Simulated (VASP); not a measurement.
# Nb(111): what the settings do to the work function, part 4 of 6

Aim: find which settings matter for a slab model of Nb(111), and what they cost.

VASP 6.6.1, plane waves and PAW; the level of theory is named at each step.

So far. Step 5 (Another mesh, mesh points along a 9, k-mesh 9×9×1): Against the base run its depth below the vacuum changes by +0.03 eV and the energy by -2.4 meV an atom. Step 9 (Another vacuum, vacuum width 24): Against the base run its depth below the vacuum changes by -0.00 eV and the energy by -0.0 meV an atom.

## (11) A lower cutoff, ENCUT 210

Level of this step: PBE; plane waves and PAW (Nb_pv) (VASP).

A lower cutoff is cheaper, and the test is whether a potential difference survives it better than the total energy.

INCAR

```
SYSTEM = Nb
PREC = Normal
ENCUT = 210
EDIFF = 1E-06
NELM = 120
ISMEAR = 1
SIGMA = 0.1
LREAL = .FALSE.
ALGO = Normal
GGA = PE
NBANDS = 75
LORBIT = 11
LWAVE = .FALSE.
LCHARG = .FALSE.
KPAR = 4
IDIPOL = 3
LDIPOL = .TRUE.
DIPOL = 0.5 0.5 0.5
LVHAR = .TRUE.
LVACPOTAV = .TRUE.
```

POSCAR

```
Nb
1.0
    4.6669047558      0.0000000000      0.0000000000
    2.3334523779      4.0416580756      0.0000000000
    0.0000000000      0.0000000000     27.5262794416
Nb
11
Direct
    0.6666666667      0.6666666667      0.3269602788
    0.0000000000      0.0000000000      0.3615682230
    0.3333333333      0.3333333333      0.3961761673
    0.6666666667      0.6666666667      0.4307841115
    0.0000000000      0.0000000000      0.4653920558
    0.3333333333      0.3333333333      0.5000000000
    0.6666666667      0.6666666667      0.5346079442
    0.0000000000      0.0000000000      0.5692158885
    0.3333333333      0.3333333333      0.6038238327
    0.6666666667      0.6666666667      0.6384317770
    0.0000000000      0.0000000000      0.6730397212
```

KPOINTS

```
Automatic mesh
0
Gamma
6 6 1
0 0 0
```

The projector-augmented-wave data sets are Nb_pv (PBE family, release 64).

Run with:

```sh
$ mpirun -np 4 vasp_std
```

The program printed:

```text
[... set-up lines as in an earlier step ...]
 entering main loop
       N       E                     dE             d eps       ncg     rms          rms(c)
DAV:   1     0.723854121826E+03    0.72385E+03   -0.46690E+04  1386   0.780E+02
DAV:   2    -0.626049121036E+02   -0.78646E+03   -0.76203E+03  1165   0.363E+02
DAV:   3    -0.115371033418E+03   -0.52766E+02   -0.50592E+02  1476   0.760E+01
DAV:   4    -0.117879456032E+03   -0.25084E+01   -0.24599E+01  1428   0.160E+01
[...]
DAV:  36    -0.104591165572E+03   -0.21318E-05   -0.10440E-07   748   0.138E-03    0.137E-03
DAV:  37    -0.104591166774E+03   -0.12027E-05   -0.95883E-08   700   0.142E-03    0.203E-03
DAV:  38    -0.104591167004E+03   -0.23007E-06   -0.43788E-08   612   0.918E-04
 [... a notice as in an earlier step ...]

   1 F= -.10459117E+03 E0= -.10459210E+03  d E =0.279145E-02
```

The job ended after 27 s (4 MPI ranks of Intel Xeon 6975P-C (Granite Rapids), shared host; peak memory 0.82 GiB).

From OUTCAR (step 11):

```text
  Total       -6.3542074     -6.3542074     -7.2386127      0.0000000      0.0000000      0.0000000
  in kB      -19.6081196    -19.6081196    -22.3372600      0.0000000      0.0000000      0.0000000
  external PRESSURE =     -20.5178331 kB  Pullay stress =       0.0000000 kB

 POSITION                                       TOTAL-FORCE (eV/Angst)
 -----------------------------------------------------------------------------------
      4.66690      2.69444      9.00000        -0.000000      0.000000      1.557880
      0.00000      0.00000      9.95263        -0.000000      0.000000      0.098269
      2.33345      1.34722     10.90526        -0.000000      0.000000     -1.085807
      4.66690      2.69444     11.85788        -0.000000      0.000000     -0.522501
      0.00000      0.00000     12.81051         0.000000      0.000000     -0.397860
      2.33345      1.34722     13.76314         0.000000      0.000000      0.000000
      4.66690      2.69444     14.71577        -0.000000     -0.000000      0.397860
      0.00000      0.00000     15.66840         0.000000      0.000000      0.522501
      2.33345      1.34722     16.62102         0.000000      0.000000      1.085807
      4.66690      2.69444     17.57365         0.000000     -0.000000     -0.098269
      0.00000      0.00000     18.52628         0.000000     -0.000000     -1.557880
 -----------------------------------------------------------------------------------
    total drift:                               -0.000000     -0.000000     -0.000000

  FREE ENERGIE OF THE ION-ELECTRON SYSTEM (eV)
  ---------------------------------------------------
  free  energy   TOTEN  =      -104.5911670044 eV

  energy  without entropy=     -104.5939584499  energy(sigma->0) =     -104.59209749

[... 1 part as in an earlier step ...]

[... 2 further parts left out ...]
[key lines of the parts left out:]
E-fermi :  -0.0941
```

Numbers from this step:

```
free energy (TOTEN)                        : -104.5912 eV
energy at zero smearing                    : -104.5921 eV
Fermi energy                               : -0.0941 eV
vacuum levels                              : 3.258, 3.258 eV
work functions of the upper and lower face : 3.352, 3.352 eV
highest filled level below the vacuum      : 3.352 eV
```

Against the base run its depth below the vacuum changes by -0.01 eV and the energy by +19.6 meV an atom.

## (12) A lower cutoff, ENCUT 280

Changes to INCAR since step 11:

```diff
@@ -2,3 +2,3 @@
 PREC = Normal
-ENCUT = 210
+ENCUT = 280
 EDIFF = 1E-06
```

POSCAR is that of step 11.

KPOINTS is that of step 11.

Run with:

```sh
$ mpirun -np 4 vasp_std
```

The program printed:

```text
[... set-up lines as in an earlier step ...]
 entering main loop
       N       E                     dE             d eps       ncg     rms          rms(c)
DAV:   1     0.981612383502E+03    0.98161E+03   -0.50197E+04  1386   0.953E+02
DAV:   2    -0.450047860347E+02   -0.10266E+04   -0.99765E+03  1238   0.532E+02
DAV:   3    -0.113287071657E+03   -0.68282E+02   -0.65457E+02  1508   0.120E+02
DAV:   4    -0.117728131176E+03   -0.44411E+01   -0.43351E+01  1524   0.318E+01
[...]
DAV:  34    -0.104676954171E+03    0.20018E-04   -0.55587E-05  1660   0.361E-02    0.230E-01
DAV:  35    -0.104676953916E+03    0.25509E-06   -0.13269E-05  1548   0.177E-02    0.161E-01
DAV:  36    -0.104676953349E+03    0.56660E-06   -0.25351E-06   988   0.827E-03
 [... a notice as in an earlier step ...]

   1 F= -.10467695E+03 E0= -.10467785E+03  d E =0.270296E-02
```

Elapsed: 41 s, on 4 MPI ranks; peak memory 1 GiB.

Parts of OUTCAR (step 12):

```text
  Total       -6.7531966     -6.7531966     -7.6938609     -0.0000000      0.0000000      0.0000000
  in kB      -20.8393398    -20.8393398    -23.7420869     -0.0000000      0.0000000      0.0000000
  external PRESSURE =     -21.8069222 kB  Pullay stress =       0.0000000 kB

 POSITION                                       TOTAL-FORCE (eV/Angst)
 -----------------------------------------------------------------------------------
      4.66690      2.69444      9.00000         0.000000      0.000000      1.543472
      0.00000      0.00000      9.95263         0.000000      0.000000      0.095342
      2.33345      1.34722     10.90526        -0.000000      0.000000     -1.096781
      4.66690      2.69444     11.85788         0.000000      0.000000     -0.523323
      0.00000      0.00000     12.81051         0.000000     -0.000000     -0.404924
      2.33345      1.34722     13.76314        -0.000000     -0.000000     -0.000000
      4.66690      2.69444     14.71577        -0.000000      0.000000      0.404924
      0.00000      0.00000     15.66840        -0.000000      0.000000      0.523323
      2.33345      1.34722     16.62102         0.000000      0.000000      1.096781
      4.66690      2.69444     17.57365        -0.000000     -0.000000     -0.095342
      0.00000      0.00000     18.52628        -0.000000     -0.000000     -1.543472
 -----------------------------------------------------------------------------------
    total drift:                               -0.000001     -0.000001     -0.000781

  FREE ENERGIE OF THE ION-ELECTRON SYSTEM (eV)
  ---------------------------------------------------
  free  energy   TOTEN  =      -104.6769533491 eV

  energy  without entropy=     -104.6796563087  energy(sigma->0) =     -104.67785434

[... 1 part as in an earlier step ...]

[... 2 further parts left out ...]
[key lines of the parts left out:]
E-fermi :  -0.0938
```

Numbers from this step:

```yaml
electronic_cycles: 36
free_energy_toten: -104.6770 eV
energy_at_zero_smearing: -104.6779 eV
fermi_energy: -0.0938 eV
dipole_moment: 0, 0, -4.00e-6 e·Å
vacuum_levels: 3.272, 3.272 eV
work_functions_of_the_upper_and_lower_face: 3.366, 3.366 eV
highest_filled_level_below_the_vacuum: 3.366 eV
```

Against the base run its depth below the vacuum changes by -0.00 eV and the energy by +11.8 meV an atom.

## (13) Another smearing width, SIGMA 0.02

The width trades sharpness at the Fermi level against the mesh needed.

Changes to INCAR since step 12:

```diff
@@ -2,3 +2,3 @@
 PREC = Normal
-ENCUT = 280
+ENCUT = 350
 EDIFF = 1E-06
@@ -6,3 +6,3 @@
 ISMEAR = 1
-SIGMA = 0.1
+SIGMA = 0.02
 LREAL = .FALSE.
```

POSCAR is that of step 12.

KPOINTS is that of step 12.

Run with:

```sh
$ mpirun -np 4 vasp_std
```

The program printed:

```text
[... set-up lines as in an earlier step ...]
 entering main loop
       N       E                     dE             d eps       ncg     rms          rms(c)
DAV:   1     0.118665460525E+04    0.11867E+04   -0.53407E+04  1386   0.111E+03
DAV:   2    -0.175777804538E+02   -0.12042E+04   -0.11648E+04  1137   0.616E+02
DAV:   3    -0.110373840195E+03   -0.92796E+02   -0.88008E+02  1644   0.140E+02
DAV:   4    -0.117639291991E+03   -0.72655E+01   -0.70231E+01  1580   0.403E+01
[...]
DAV:  36    -0.104811711693E+03   -0.15460E-05   -0.91631E-08   756   0.214E-03    0.252E-03
DAV:  37    -0.104811717114E+03   -0.54212E-05   -0.26578E-07   772   0.392E-03    0.267E-03
DAV:  38    -0.104811717979E+03   -0.86447E-06   -0.13503E-07   756   0.252E-03
 [... a notice as in an earlier step ...]

   1 F= -.10481172E+03 E0= -.10481158E+03  d E =-.428495E-03
```

Wall time 57 s (4 MPI ranks); peak memory 1.3 GiB.

Parts of OUTCAR (step 13):

```text
  Total       -5.5649174     -5.5649174     -6.7070246      0.0000000      0.0000000      0.0000000
  in kB      -17.1724904    -17.1724904    -20.6968600      0.0000000      0.0000000      0.0000000
  external PRESSURE =     -18.3472803 kB  Pullay stress =       0.0000000 kB

 POSITION                                       TOTAL-FORCE (eV/Angst)
 -----------------------------------------------------------------------------------
      4.66690      2.69444      9.00000         0.000000     -0.000000      1.526584
      0.00000      0.00000      9.95263        -0.000000      0.000000      0.097322
      2.33345      1.34722     10.90526         0.000000     -0.000000     -1.057095
      4.66690      2.69444     11.85788         0.000000     -0.000000     -0.539866
      0.00000      0.00000     12.81051         0.000000      0.000000     -0.388018
      2.33345      1.34722     13.76314         0.000000     -0.000000     -0.000000
      4.66690      2.69444     14.71577        -0.000000     -0.000000      0.388018
      0.00000      0.00000     15.66840         0.000000     -0.000000      0.539866
      2.33345      1.34722     16.62102        -0.000000     -0.000000      1.057095
      4.66690      2.69444     17.57365        -0.000000     -0.000000     -0.097322
      0.00000      0.00000     18.52628        -0.000000      0.000000     -1.526584
 -----------------------------------------------------------------------------------
    total drift:                               -0.000000     -0.000000     -0.000000

  FREE ENERGIE OF THE ION-ELECTRON SYSTEM (eV)
  ---------------------------------------------------
  free  energy   TOTEN  =      -104.8117179786 eV

  energy  without entropy=     -104.8112894839  energy(sigma->0) =     -104.81157515

[... 2 parts as in an earlier step ...]

[... 1 further part left out ...]
[key lines of the parts left out:]
E-fermi :  -0.0920
```

Numbers from this step:

* electronic cycles: 38
* free energy (TOTEN): -104.8117 eV
* energy at zero smearing: -104.8116 eV
* Fermi energy: -0.092 eV
* dipole moment: 0, 0, 0 e·Å
* vacuum levels: 3.276, 3.276 eV
* work functions of the upper and lower face: 3.368, 3.368 eV
* highest filled level below the vacuum: 3.368 eV

Against the base run its depth below the vacuum changes by +0.00 eV and the energy by -0.4 meV an atom.

## (14) Another smearing width, SIGMA 0.4

Changes to INCAR since step 13:

```diff
@@ -6,3 +6,3 @@
 ISMEAR = 1
-SIGMA = 0.02
+SIGMA = 0.4
 LREAL = .FALSE.
```

POSCAR is that of step 13.

KPOINTS is that of step 13.

Run with:

```sh
$ mpirun -np 4 vasp_std
```

The program printed:

```text
[... set-up lines as in an earlier step ...]
 entering main loop
       N       E                     dE             d eps       ncg     rms          rms(c)
DAV:   1     0.118664783591E+04    0.11866E+04   -0.53407E+04  1386   0.111E+03
DAV:   2    -0.175875653686E+02   -0.12042E+04   -0.11647E+04  1137   0.616E+02
DAV:   3    -0.110314298900E+03   -0.92727E+02   -0.87927E+02  1644   0.140E+02
DAV:   4    -0.117581396532E+03   -0.72671E+01   -0.70169E+01  1580   0.403E+01
[...]
DAV:  32    -0.104824226899E+03   -0.10539E-04   -0.32499E-06  1004   0.103E-02    0.189E-02
DAV:  33    -0.104824230206E+03   -0.33066E-05   -0.11489E-06   860   0.697E-03    0.193E-02
DAV:  34    -0.104824231026E+03   -0.82026E-06   -0.57127E-07   756   0.689E-03
 [... a notice as in an earlier step ...]

   1 F= -.10482423E+03 E0= -.10480518E+03  d E =-.571596E-01
```

The job ended after 54 s (4 MPI ranks; peak memory 1.2 GiB; 3.4 min of CPU time).

Parts of OUTCAR (step 14):

```text
  Total       -5.8125745     -5.8125745     -5.9272130      0.0000000      0.0000000      0.0000000
  in kB      -17.9367227    -17.9367227    -18.2904796      0.0000000      0.0000000      0.0000000
  external PRESSURE =     -18.0546417 kB  Pullay stress =       0.0000000 kB

 POSITION                                       TOTAL-FORCE (eV/Angst)
 -----------------------------------------------------------------------------------
      4.66690      2.69444      9.00000         0.000000      0.000000      1.570536
      0.00000      0.00000      9.95263         0.000000     -0.000000      0.033144
      2.33345      1.34722     10.90526        -0.000000     -0.000000     -1.155433
      4.66690      2.69444     11.85788        -0.000000     -0.000000     -0.535097
      0.00000      0.00000     12.81051        -0.000000      0.000000     -0.459186
      2.33345      1.34722     13.76314         0.000000      0.000000      0.000000
      4.66690      2.69444     14.71577        -0.000000     -0.000000      0.459186
      0.00000      0.00000     15.66840         0.000000      0.000000      0.535097
      2.33345      1.34722     16.62102         0.000000      0.000000      1.155433
      4.66690      2.69444     17.57365        -0.000000      0.000000     -0.033144
      0.00000      0.00000     18.52628         0.000000     -0.000000     -1.570536
 -----------------------------------------------------------------------------------
    total drift:                               -0.000000     -0.000000     -0.000000

  FREE ENERGIE OF THE ION-ELECTRON SYSTEM (eV)
  ---------------------------------------------------
  free  energy   TOTEN  =      -104.8242310258 eV

  energy  without entropy=     -104.7670713961  energy(sigma->0) =     -104.80517782

[... 2 parts as in an earlier step ...]

[... 1 further part left out ...]
[key lines of the parts left out:]
E-fermi :  -0.1173
```

Numbers from this step:

| Property | Result |
| --- | --- |
| electronic cycles | 34 |
| free energy (TOTEN) | -104.8242 eV |
| energy at zero smearing | -104.8052 eV |
| Fermi energy | -0.1173 eV |
| vacuum levels | 3.289, 3.289 eV |
| work functions of the upper and lower face | 3.406, 3.406 eV |
| highest filled level below the vacuum | 3.406 eV |

Against the base run its depth below the vacuum changes by +0.04 eV and the energy by +0.2 meV an atom.

## (15) All levels side by side

Times are for 4 MPI ranks of Intel Xeon 6975P-C (Granite Rapids), shared host. The series side by side:

| no. | run | electronic cycles | cutoff used less the lowest (eV) | pressure (GPa) | highest filled level below the vacuum (eV) | time | memory (GiB) |
| --- | --- | --- | --- | --- | --- | --- | --- |
| 1 | base run | 40 | 140 | -1.814 | 3.366 | 58 s | 1.2 |
| 2 | series over the cutoff | 38 | 0 | -2.052 | 3.352 | 27 s | 0.82 |
| 3 | series over the cutoff | 36 | 70 | -2.181 | 3.366 | 41 s | 1.0 |
| 4 | series over the smearing | 38 | 140 | -1.835 | 3.368 | 57 s | 1.3 |
| 5 | series over the smearing | 34 | 140 | -1.805 | 3.406 | 54 s | 1.2 |

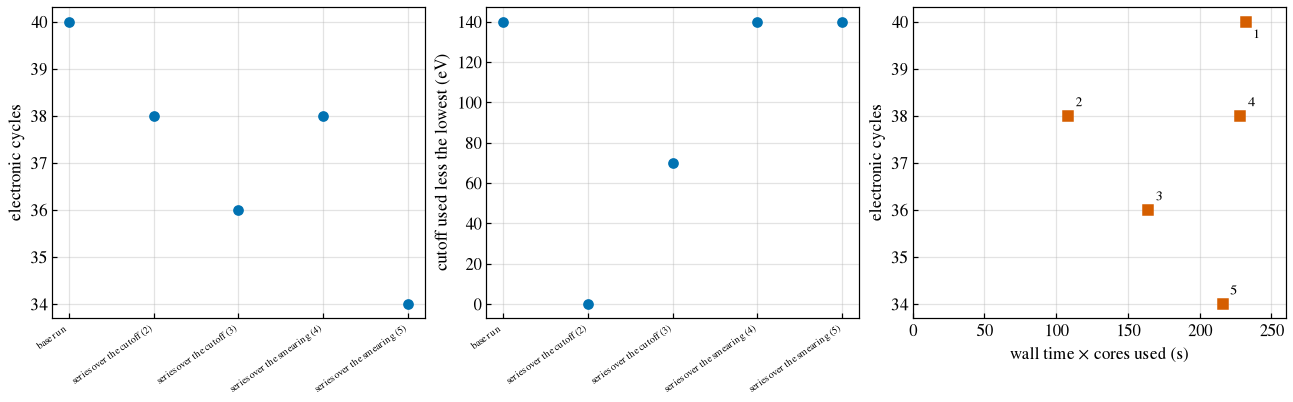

The series as plots; the last panel sets the first result against cost, with the runs numbered as in the table.

(Continued in part 5 of 6.)

[Lines on the potential files, build, host, timing and source positions are cut from VASP's logs without a mark.]

[Logs are printed without paths, hosts, clocks, repeated set-up lines and the standing remarks that a program may print on its own settings, such as how far it seeks lower states.]

[Hosts, paths, dates, database ids (printed as entryN), source tags and the programs' standing remarks are cut or masked in the printed files.]

[Runs that stopped without an error message from VASP are left out.]

[In band tables of VASP the shares of atoms and orbitals are scaled to a sum of 1 inside the atoms' spheres.]
